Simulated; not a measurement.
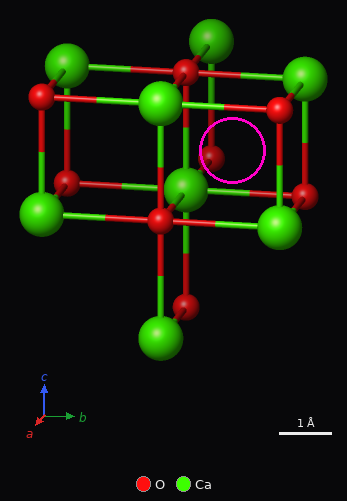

Perfect CaO. The picture is a ball-and-stick view of the atoms within 3.8 Å of one point, seen slightly off an axis.

These are results of an electronic-structure code, DFT, PBEsol, PAW, plane waves, not measurements. Set-up: plane-wave cutoff 420 eV; k-point mesh 1 × 1 × 1; mesh shifted by (0.25, 0.25, 0.25); no spin polarisation. Fermi-Dirac smearing of 0.01 eV. The axes drawn are those of the host's conventional cell.

An extra silicon atom is put between the host's atoms (an interstitial) at the ringed place, in charge state 0. The supercell has 64 sites, and the atoms are relaxed at the host's cell.

How do the neighbours respond?

Answer. The Si atom starts with 4 Ca at 2.06 to 2.07 Å, 4 O at 2.06 to 2.07 Å around its place and ends with 2 O at 1.84 Å. Of the host's atoms, a calcium atom moves furthest from its site, by 1.31 Å. The Si atom itself moves 0.92 Å from where it was put.

The relaxed defect, seen from the same direction:

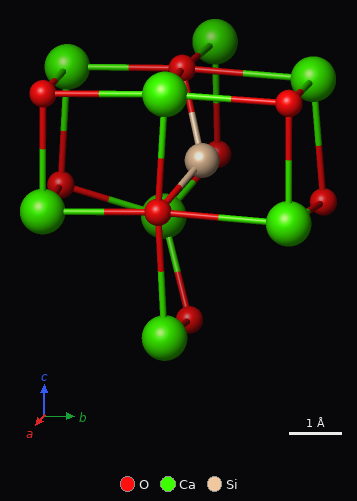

Time and hardware: the PBEsol relaxation behind this (65 atoms in its input) took 2.7 min (wall time) on 7 threads of Arm Neoverse V2. Launch command: `dft run in.yaml --threads 7 --pin off --max-ram 13300MiB --runs-dir r --events-out ev --progress --plain`. The machine was shared with other jobs. The program was a development build.
